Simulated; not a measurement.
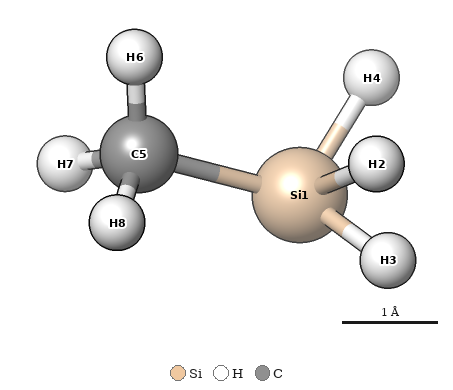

Fig. 1: The starting structure (ball-and-stick view, seen at a tilt; atoms are numbered from 1 in the order of the input).

## CH₆Si: molecular dynamics (part 1 of 3)

The run: molecular dynamics of CH₆Si. Method and program: RKS PBE0/cc-pVDZ.

It belongs to a series of runs on one base structure; here: dynamics from the highest image of the converged band. Figures and captions count atoms from 1; the log counts them from 0 in places.

## Input
```yaml
crystal:
  periodic: [false, false, false]
  atoms:
    - { symbol: Si, position_ang: [0.129985, 0.166513, -0.508908] }
    - { symbol: H, position_ang: [0.699123, -0.194355, 1.030192] }
    - { symbol: H, position_ang: [1.463147, -0.002057, 0.261719] }
    - { symbol: H, position_ang: [-0.628492, 1.18946, 0.291238] }
    - { symbol: C, position_ang: [-0.819227, -1.491397, -0.61217] }
    - { symbol: H, position_ang: [-1.545846, -1.635018, 0.198353] }
    - { symbol: H, position_ang: [-1.352177, -1.529147, -1.574648] }
    - { symbol: H, position_ang: [-0.099111, -2.323998, -0.606977] }
basis:
  gaussian: { orbitals: cc-pVDZ }
hamiltonian:
  xc: pbe0
md:
  timestep: 0.5
  n_steps: 200
  ensemble: nve
  temperature: 100.0
  initial_velocities: maxwell_boltzmann
  seed: 2460
```

Launch command:
```bash
dft run input.yaml --threads 1 --pin off --max-ram 2048MiB --backend cpu --events-out ev --progress --plain --runs-dir out
```

## Output
```
Engine: dft, aarch64-unknown-linux-gnu
Functional definition: PBE0
  parameter a = 0.25
  parameter kappa = 0.804
  parameter beta = 0.06672455060314922
  exchange = (1 - a)*pbe_x(kappa = kappa, mu = beta*pi^2/3) + a*exact_x
  correlation = pbe_c(beta = beta)
676 factors; integrals over basis functions are off by at most 4.5e-4 eV
mean field evaluation 1: about -9001.3068 eV, gradient 3.8e1 eV
mean field evaluation 2: about -8999.5129 eV, gradient 4.4e1 eV
mean field evaluation 4: about -9004.9426 eV, gradient 1.1e0 eV
mean field evaluation 8: about -9004.9468 eV, gradient 1.0e-2 eV
mean field -9004.94676490 eV, -330.9256898378 hartree, gradient 6.5e-5 eV, S^2 0.000000; 0 other end points of the search recorded, 0 dependent functions left out
the calculation of the forces begins
reference -9004.94678903 eV, -330.9256907246 hartree; 13, 13 occupied and 49, 49 virtual orbitals, 676 factors
md step     0: t =     0.00 fs  T =   100.0 K  F+E_penalty+E_count = -9004.94676490 eV  E_kin = 0.077556 eV  conserved = -9004.86920890 eV  (22 SCF iters)
these checks for a lower state are left out or cut short: starts, cluster_reference, orbital_swaps, neighbouring_geometries, increment
676 factors; integrals over basis functions are off by at most 4.5e-4 eV
mean field evaluation 16: about -9004.9452 eV, gradient 2.3e-5 eV
mean field -9004.94521227 eV, -330.9256327798 hartree, gradient 3.8e-5 eV, S^2 0.000000; 0 other end points of the search recorded, 0 dependent functions left out
the calculation of the forces begins
reference -9004.94523644 eV, -330.9256336680 hartree; 13, 13 occupied and 49, 49 virtual orbitals, 676 factors
md step     1: t =     0.50 fs  T =    98.0 K  F+E_penalty+E_count = -9004.94521227 eV  E_kin = 0.076024 eV  conserved = -9004.86918827 eV  (23 SCF iters)
[... from here on the SCF iterations and repeated set-up lines of each step are left out, up to the last step ...]
md step     2: t =     1.00 fs  T =    92.5 K  F+E_penalty+E_count = -9004.94087179 eV  E_kin = 0.071729 eV  conserved = -9004.86914277 eV  (23 SCF iters)
md step     3: t =     1.50 fs  T =    84.3 K  F+E_penalty+E_count = -9004.93444001 eV  E_kin = 0.065357 eV  conserved = -9004.86908278 eV  (21 SCF iters)
md step     4: t =     2.00 fs  T =    74.6 K  F+E_penalty+E_count = -9004.92684612 eV  E_kin = 0.057825 eV  conserved = -9004.86902124 eV  (21 SCF iters)
md step     5: t =     2.50 fs  T =    64.6 K  F+E_penalty+E_count = -9004.91905041 eV  E_kin = 0.050081 eV  conserved = -9004.86896982 eV  (21 SCF iters)
md step     6: t =     3.00 fs  T =    55.3 K  F+E_penalty+E_count = -9004.91186171 eV  E_kin = 0.042926 eV  conserved = -9004.86893550 eV  (21 SCF iters)
md step     7: t =     3.50 fs  T =    47.6 K  F+E_penalty+E_count = -9004.90582673 eV  E_kin = 0.036908 eV  conserved = -9004.86891903 eV  (21 SCF iters)
md step     8: t =     4.00 fs  T =    41.6 K  F+E_penalty+E_count = -9004.90121549 eV  E_kin = 0.032300 eV  conserved = -9004.86891587 eV  (21 SCF iters)
md step     9: t =     4.50 fs  T =    37.6 K  F+E_penalty+E_count = -9004.89808868 eV  E_kin = 0.029170 eV  conserved = -9004.86891904 eV  (21 SCF iters)
md step    10: t =     5.00 fs  T =    35.4 K  F+E_penalty+E_count = -9004.89640423 eV  E_kin = 0.027482 eV  conserved = -9004.86892236 eV  (21 SCF iters)
md step    11: t =     5.50 fs  T =    35.1 K  F+E_penalty+E_count = -9004.89611344 eV  E_kin = 0.027191 eV  conserved = -9004.86892267 eV  (21 SCF iters)
md step    12: t =     6.00 fs  T =    36.5 K  F+E_penalty+E_count = -9004.89721154 eV  E_kin = 0.028291 eV  conserved = -9004.86892040 eV  (21 SCF iters)
md step    13: t =     6.50 fs  T =    39.7 K  F+E_penalty+E_count = -9004.89973329 eV  E_kin = 0.030815 eV  conserved = -9004.86891862 eV  (21 SCF iters)
md step    14: t =     7.00 fs  T =    44.9 K  F+E_penalty+E_count = -9004.90370736 eV  E_kin = 0.034786 eV  conserved = -9004.86892112 eV  (21 SCF iters)
md step    15: t =     7.50 fs  T =    51.8 K  F+E_penalty+E_count = -9004.90909736 eV  E_kin = 0.040167 eV  conserved = -9004.86893076 eV  (21 SCF iters)
md step    16: t =     8.00 fs  T =    60.4 K  F+E_penalty+E_count = -9004.91575789 eV  E_kin = 0.046810 eV  conserved = -9004.86894798 eV  (22 SCF iters)
md step    17: t =     8.50 fs  T =    70.2 K  F+E_penalty+E_count = -9004.92342773 eV  E_kin = 0.054458 eV  conserved = -9004.86897016 eV  (22 SCF iters)
md step    18: t =     9.00 fs  T =    80.9 K  F+E_penalty+E_count = -9004.93177023 eV  E_kin = 0.062778 eV  conserved = -9004.86899226 eV  (22 SCF iters)
md step    19: t =     9.50 fs  T =    92.1 K  F+E_penalty+E_count = -9004.94045599 eV  E_kin = 0.071449 eV  conserved = -9004.86900703 eV  (21 SCF iters)
md step    20: t =    10.00 fs  T =   103.5 K  F+E_penalty+E_count = -9004.94927455 eV  E_kin = 0.080267 eV  conserved = -9004.86900732 eV  (23 SCF iters)
md step    21: t =    10.50 fs  T =   115.1 K  F+E_penalty+E_count = -9004.95824698 eV  E_kin = 0.089259 eV  conserved = -9004.86898772 eV  (24 SCF iters)
md step    22: t =    11.00 fs  T =   127.3 K  F+E_penalty+E_count = -9004.96770983 eV  E_kin = 0.098763 eV  conserved = -9004.86894649 eV  (23 SCF iters)
md step    23: t =    11.50 fs  T =   141.1 K  F+E_penalty+E_count = -9004.97834127 eV  E_kin = 0.109455 eV  conserved = -9004.86888666 eV  (23 SCF iters)
md step    24: t =    12.00 fs  T =   157.7 K  F+E_penalty+E_count = -9004.99111322 eV  E_kin = 0.122297 eV  conserved = -9004.86881580 eV  (23 SCF iters)
md step    25: t =    12.50 fs  T =   178.5 K  F+E_penalty+E_count = -9005.00717436 eV  E_kin = 0.138430 eV  conserved = -9004.86874445 eV  (22 SCF iters)
md step    26: t =    13.00 fs  T =   205.0 K  F+E_penalty+E_count = -9005.02769183 eV  E_kin = 0.159010 eV  conserved = -9004.86868215 eV  (22 SCF iters)
md step    27: t =    13.50 fs  T =   238.6 K  F+E_penalty+E_count = -9005.05370140 eV  E_kin = 0.185065 eV  conserved = -9004.86863609 eV  (22 SCF iters)
md step    28: t =    14.00 fs  T =   280.3 K  F+E_penalty+E_count = -9005.08600602 eV  E_kin = 0.217398 eV  conserved = -9004.86860851 eV  (22 SCF iters)
md step    29: t =    14.50 fs  T =   330.8 K  F+E_penalty+E_count = -9005.12514995 eV  E_kin = 0.256552 eV  conserved = -9004.86859746 eV  (22 SCF iters)
md step    30: t =    15.00 fs  T =   390.5 K  F+E_penalty+E_count = -9005.17145896 eV  E_kin = 0.302860 eV  conserved = -9004.86859897 eV  (22 SCF iters)
md step    31: t =    15.50 fs  T =   459.7 K  F+E_penalty+E_count = -9005.22511239 eV  E_kin = 0.356503 eV  conserved = -9004.86860967 eV  (21 SCF iters)
md step    32: t =    16.00 fs  T =   538.4 K  F+E_penalty+E_count = -9005.28620513 eV  E_kin = 0.417577 eV  conserved = -9004.86862845 eV  (21 SCF iters)
md step    33: t =    16.50 fs  T =   626.8 K  F+E_penalty+E_count = -9005.35477023 eV  E_kin = 0.486113 eV  conserved = -9004.86865722 eV  (21 SCF iters)
md step    34: t =    17.00 fs  T =   724.7 K  F+E_penalty+E_count = -9005.43075380 eV  E_kin = 0.562054 eV  conserved = -9004.86869931 eV  (21 SCF iters)
md step    35: t =    17.50 fs  T =   831.9 K  F+E_penalty+E_count = -9005.51395686 eV  E_kin = 0.645198 eV  conserved = -9004.86875863 eV  (21 SCF iters)
md step    36: t =    18.00 fs  T =   947.9 K  F+E_penalty+E_count = -9005.60396611 eV  E_kin = 0.735128 eV  conserved = -9004.86883810 eV  (21 SCF iters)
md step    37: t =    18.50 fs  T =  1071.7 K  F+E_penalty+E_count = -9005.70009853 eV  E_kin = 0.831160 eV  conserved = -9004.86893824 eV  (21 SCF iters)
md step    38: t =    19.00 fs  T =  1202.1 K  F+E_penalty+E_count = -9005.80137945 eV  E_kin = 0.932322 eV  conserved = -9004.86905747 eV  (22 SCF iters)
md step    39: t =    19.50 fs  T =  1337.6 K  F+E_penalty+E_count = -9005.90655852 eV  E_kin = 1.037367 eV  conserved = -9004.86919192 eV  (22 SCF iters)
md step    40: t =    20.00 fs  T =  1476.1 K  F+E_penalty+E_count = -9006.01416488 eV  E_kin = 1.144829 eV  conserved = -9004.86933557 eV  (21 SCF iters)
md step    41: t =    20.50 fs  T =  1615.8 K  F+E_penalty+E_count = -9006.12259546 eV  E_kin = 1.253114 eV  conserved = -9004.86948184 eV  (21 SCF iters)
md step    42: t =    21.00 fs  T =  1754.3 K  F+E_penalty+E_count = -9006.23021370 eV  E_kin = 1.360588 eV  conserved = -9004.86962543 eV  (22 SCF iters)
md step    43: t =    21.50 fs  T =  1889.8 K  F+E_penalty+E_count = -9006.33543240 eV  E_kin = 1.465670 eV  conserved = -9004.86976281 eV  (21 SCF iters)
md step    44: t =    22.00 fs  T =  2020.3 K  F+E_penalty+E_count = -9006.43676269 eV  E_kin = 1.566869 eV  conserved = -9004.86989413 eV  (21 SCF iters)
md step    45: t =    22.50 fs  T =  2144.0 K  F+E_penalty+E_count = -9006.53280718 eV  E_kin = 1.662784 eV  conserved = -9004.87002329 eV  (21 SCF iters)
md step    46: t =    23.00 fs  T =  2259.1 K  F+E_penalty+E_count = -9006.62219625 eV  E_kin = 1.752041 eV  conserved = -9004.87015554 eV  (21 SCF iters)
md step    47: t =    23.50 fs  T =  2363.7 K  F+E_penalty+E_count = -9006.70349918 eV  E_kin = 1.833204 eV  conserved = -9004.87029534 eV  (21 SCF iters)
md step    48: t =    24.00 fs  T =  2455.9 K  F+E_penalty+E_count = -9006.77515064 eV  E_kin = 1.904708 eV  conserved = -9004.87044295 eV  (21 SCF iters)
md step    49: t =    24.50 fs  T =  2533.5 K  F+E_penalty+E_count = -9006.83544204 eV  E_kin = 1.964850 eV  conserved = -9004.87059206 eV  (21 SCF iters)
md step    50: t =    25.00 fs  T =  2594.1 K  F+E_penalty+E_count = -9006.88261042 eV  E_kin = 2.011880 eV  conserved = -9004.87073082 eV  (21 SCF iters)
md step    51: t =    25.50 fs  T =  2635.7 K  F+E_penalty+E_count = -9006.91501553 eV  E_kin = 2.044171 eV  conserved = -9004.87084411 eV  (21 SCF iters)
md step    52: t =    26.00 fs  T =  2656.7 K  F+E_penalty+E_count = -9006.93136820 eV  E_kin = 2.060451 eV  conserved = -9004.87091736 eV  (21 SCF iters)
md step    53: t =    26.50 fs  T =  2656.2 K  F+E_penalty+E_count = -9006.93095148 eV  E_kin = 2.060011 eV  conserved = -9004.87094000 eV  (21 SCF iters)
md step    54: t =    27.00 fs  T =  2634.1 K  F+E_penalty+E_count = -9006.91377824 eV  E_kin = 2.042870 eV  conserved = -9004.87090818 eV  (21 SCF iters)
md step    55: t =    27.50 fs  T =  2591.4 K  F+E_penalty+E_count = -9006.88064620 eV  E_kin = 2.009821 eV  conserved = -9004.87082546 eV  (21 SCF iters)
md step    56: t =    28.00 fs  T =  2530.3 K  F+E_penalty+E_count = -9006.83307885 eV  E_kin = 1.962377 eV  conserved = -9004.87070180 eV  (20 SCF iters)
md step    57: t =    28.50 fs  T =  2453.2 K  F+E_penalty+E_count = -9006.77316688 eV  E_kin = 1.902615 eV  conserved = -9004.87055191 eV  (21 SCF iters)
md step    58: t =    29.00 fs  T =  2363.4 K  F+E_penalty+E_count = -9006.70333980 eV  E_kin = 1.832947 eV  conserved = -9004.87039233 eV  (21 SCF iters)
md step    59: t =    29.50 fs  T =  2264.0 K  F+E_penalty+E_count = -9006.62611248 eV  E_kin = 1.755874 eV  conserved = -9004.87023837 eV  (20 SCF iters)
md step    60: t =    30.00 fs  T =  2158.1 K  F+E_penalty+E_count = -9006.54385583 eV  E_kin = 1.673755 eV  conserved = -9004.87010096 eV  (21 SCF iters)
md step    61: t =    30.50 fs  T =  2048.4 K  F+E_penalty+E_count = -9006.45863767 eV  E_kin = 1.588653 eV  conserved = -9004.86998452 eV  (21 SCF iters)
md step    62: t =    31.00 fs  T =  1937.0 K  F+E_penalty+E_count = -9006.37216753 eV  E_kin = 1.502281 eV  conserved = -9004.86988678 eV  (22 SCF iters)
md step    63: t =    31.50 fs  T =  1825.8 K  F+E_penalty+E_count = -9006.28585048 eV  E_kin = 1.416051 eV  conserved = -9004.86979932 eV  (22 SCF iters)
md step    64: t =    32.00 fs  T =  1716.5 K  F+E_penalty+E_count = -9006.20092981 eV  E_kin = 1.331219 eV  conserved = -9004.86971105 eV  (22 SCF iters)
md step    65: t =    32.50 fs  T =  1610.5 K  F+E_penalty+E_count = -9006.11867229 eV  E_kin = 1.249061 eV  conserved = -9004.86961175 eV  (22 SCF iters)
md step    66: t =    33.00 fs  T =  1509.9 K  F+E_penalty+E_count = -9006.04053833 eV  E_kin = 1.171043 eV  conserved = -9004.86949527 eV  (22 SCF iters)
md step    67: t =    33.50 fs  T =  1416.9 K  F+E_penalty+E_count = -9005.96828495 eV  E_kin = 1.098923 eV  conserved = -9004.86936160 eV  (22 SCF iters)
md step    68: t =    34.00 fs  T =  1334.2 K  F+E_penalty+E_count = -9005.90397702 eV  E_kin = 1.034762 eV  conserved = -9004.86921500 eV  (22 SCF iters)
md step    69: t =    34.50 fs  T =  1264.7 K  F+E_penalty+E_count = -9005.84992404 eV  E_kin = 0.980862 eV  conserved = -9004.86906237 eV  (22 SCF iters)
md step    70: t =    35.00 fs  T =  1211.6 K  F+E_penalty+E_count = -9005.80856969 eV  E_kin = 0.939658 eV  conserved = -9004.86891185 eV  (22 SCF iters)
md step    71: t =    35.50 fs  T =  1178.0 K  F+E_penalty+E_count = -9005.78235727 eV  E_kin = 0.913585 eV  conserved = -9004.86877187 eV  (22 SCF iters)
md step    72: t =    36.00 fs  T =  1166.8 K  F+E_penalty+E_count = -9005.77358229 eV  E_kin = 0.904930 eV  conserved = -9004.86865246 eV  (22 SCF iters)
md step    73: t =    36.50 fs  T =  1180.6 K  F+E_penalty+E_count = -9005.78421794 eV  E_kin = 0.915651 eV  conserved = -9004.86856712 eV  (22 SCF iters)
md step    74: t =    37.00 fs  T =  1221.3 K  F+E_penalty+E_count = -9005.81568739 eV  E_kin = 0.947153 eV  conserved = -9004.86853416 eV  (22 SCF iters)
md step    75: t =    37.50 fs  T =  1289.4 K  F+E_penalty+E_count = -9005.86856924 eV  E_kin = 0.999995 eV  conserved = -9004.86857472 eV  (22 SCF iters)
md step    76: t =    38.00 fs  T =  1384.2 K  F+E_penalty+E_count = -9005.94226682 eV  E_kin = 1.073559 eV  conserved = -9004.86870751 eV  (22 SCF iters)
md step    77: t =    38.50 fs  T =  1503.1 K  F+E_penalty+E_count = -9006.03472302 eV  E_kin = 1.165781 eV  conserved = -9004.86894152 eV  (21 SCF iters)
md step    78: t =    39.00 fs  T =  1641.4 K  F+E_penalty+E_count = -9006.14228767 eV  E_kin = 1.273018 eV  conserved = -9004.86927011 eV  (21 SCF iters)
md step    79: t =    39.50 fs  T =  1792.5 K  F+E_penalty+E_count = -9006.25982415 eV  E_kin = 1.390155 eV  conserved = -9004.86966950 eV  (21 SCF iters)
md step    80: t =    40.00 fs  T =  1948.2 K  F+E_penalty+E_count = -9006.38107538 eV  E_kin = 1.510972 eV  conserved = -9004.87010308 eV  (21 SCF iters)
md step    81: t =    40.50 fs  T =  2100.0 K  F+E_penalty+E_count = -9006.49922811 eV  E_kin = 1.628699 eV  conserved = -9004.87052864 eV  (21 SCF iters)
md step    82: t =    41.00 fs  T =  2239.2 K  F+E_penalty+E_count = -9006.60756559 eV  E_kin = 1.736659 eV  conserved = -9004.87090627 eV  (21 SCF iters)
md step    83: t =    41.50 fs  T =  2358.1 K  F+E_penalty+E_count = -9006.70008840 eV  E_kin = 1.828884 eV  conserved = -9004.87120457 eV  (21 SCF iters)
md step    84: t =    42.00 fs  T =  2450.6 K  F+E_penalty+E_count = -9006.77200942 eV  E_kin = 1.900606 eV  conserved = -9004.87140333 eV  (23 SCF iters)
md step    85: t =    42.50 fs  T =  2512.5 K  F+E_penalty+E_count = -9006.82007279 eV  E_kin = 1.948577 eV  conserved = -9004.87149594 eV  (21 SCF iters)
md step    86: t =    43.00 fs  T =  2541.6 K  F+E_penalty+E_count = -9006.84267247 eV  E_kin = 1.971185 eV  conserved = -9004.87148700 eV  (21 SCF iters)
md step    87: t =    43.50 fs  T =  2538.0 K  F+E_penalty+E_count = -9006.83978898 eV  E_kin = 1.968397 eV  conserved = -9004.87139180 eV  (21 SCF iters)
md step    88: t =    44.00 fs  T =  2503.4 K  F+E_penalty+E_count = -9006.81276427 eV  E_kin = 1.941531 eV  conserved = -9004.87123279 eV  (21 SCF iters)
md step    89: t =    44.50 fs  T =  2440.7 K  F+E_penalty+E_count = -9006.76396061 eV  E_kin = 1.892925 eV  conserved = -9004.87103530 eV  (22 SCF iters)
md step    90: t =    45.00 fs  T =  2353.8 K  F+E_penalty+E_count = -9006.69636652 eV  E_kin = 1.825542 eV  conserved = -9004.87082488 eV  (22 SCF iters)
```

Time and hardware: the PBE0/cc-pVDZ dynamics run behind this (8 atoms in its input) took 4.3 min of wall time on one thread of Arm Neoverse V2, with a peak memory of 0.1 GiB. The host was shared, and the program was a development build.
